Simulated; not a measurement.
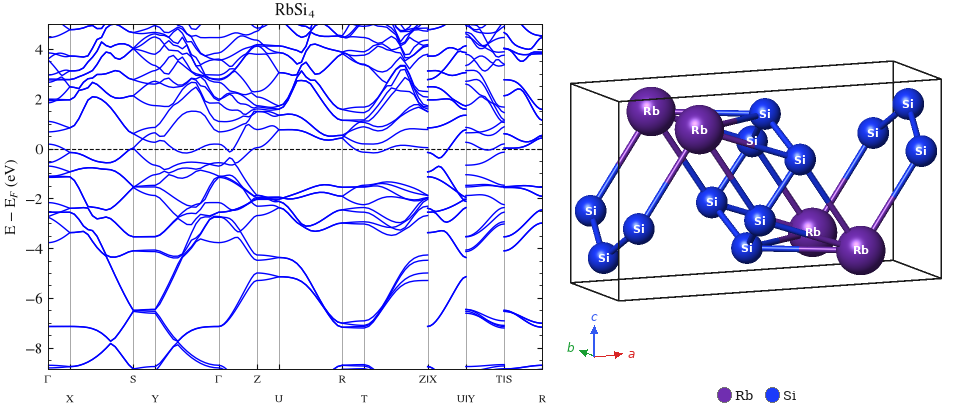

Band structure, beside the structure. Energies are counted from the Fermi level.

Input of the run:

```
crystal:
  lattice:
    - [11.2752040953, 0.0, 0.0]
    - [0.0, 3.9090005554, 0.0]
    - [0.0, 0.0, 6.4819331674]
  atoms:
    - { symbol: Rb, position: [0.25, 0.0, 0.8315272455] }
    - { symbol: Rb, position: [0.75, 0.0, 0.1684727545] }
    - { symbol: Si, position: [0.4721233497, 0.5, 0.1666016953] }
    - { symbol: Si, position: [0.5621200256, 0.0, 0.6460877852] }
    - { symbol: Si, position: [0.5278766503, 0.5, 0.8333983047] }
    - { symbol: Si, position: [0.4378799744, 0.0, 0.3539122148] }
    - { symbol: Si, position: [0.9721233497, 0.5, 0.8333983047] }
    - { symbol: Si, position: [0.0621200256, 0.0, 0.3539122148] }
    - { symbol: Si, position: [0.0278766503, 0.5, 0.1666016953] }
    - { symbol: Si, position: [0.9378799744, 0.0, 0.6460877852] }
basis:
  ecutwfc: 420
kpoints:
  mp_grid: { grid: [4, 10, 6] }
  band_path:
    path:
      - [[0.0, 0.0, 0.0], [0.5, 0.0, 0.0], [0.5, 0.5, 0.0], [0.0, 0.5, 0.0], [0.0, 0.0, 0.0], [0.0, 0.0, 0.5], [0.5, 0.0, 0.5], [0.5, 0.5, 0.5], [0.0, 0.5, 0.5], [0.0, 0.0, 0.5]]
      - [[0.5, 0.0, 0.0], [0.5, 0.0, 0.5]]
      - [[0.0, 0.5, 0.0], [0.0, 0.5, 0.5]]
      - [[0.5, 0.5, 0.0], [0.5, 0.5, 0.5]]
    npoints: 14
hamiltonian:
  xc: pbe
scf:
  occupations: { method: gaussian, width: 0.1 }
  n_extra_bands: 25
output:
  forces: true
  stress: true
  eigenvalues: true
  populations: true
  dos: { projected: true, de: 0.02, nscf_kmesh: { grid: [5, 12, 8] } }
  bader: true
  write_density: true
  write_potential: true
  elf: true
  volumetric_format: npy
```

Command:
```bash
dft run input.yaml --threads 1 --pin off --max-ram 2560MiB --backend cpu --events-out ev --progress --plain --runs-dir out
```

Metal, semiconductor or insulator?

Answer. A metal: 2 bands cross the Fermi level along this path.

Which levels at R lie nearest to the Fermi level?

Answer. At R the nearest levels lie 1.55 eV below and 0.42 eV above the Fermi level.

The structure is an invented one, so it need not be a known or stable phase.

Cost: the PBE single point behind this (10 atoms in its input) took 3.3 min (wall time) on one thread of AMD EPYC 9R14 (Zen 4), with a peak memory of 1.6 GiB. The host was shared, so the time is rough. The program was a development build.
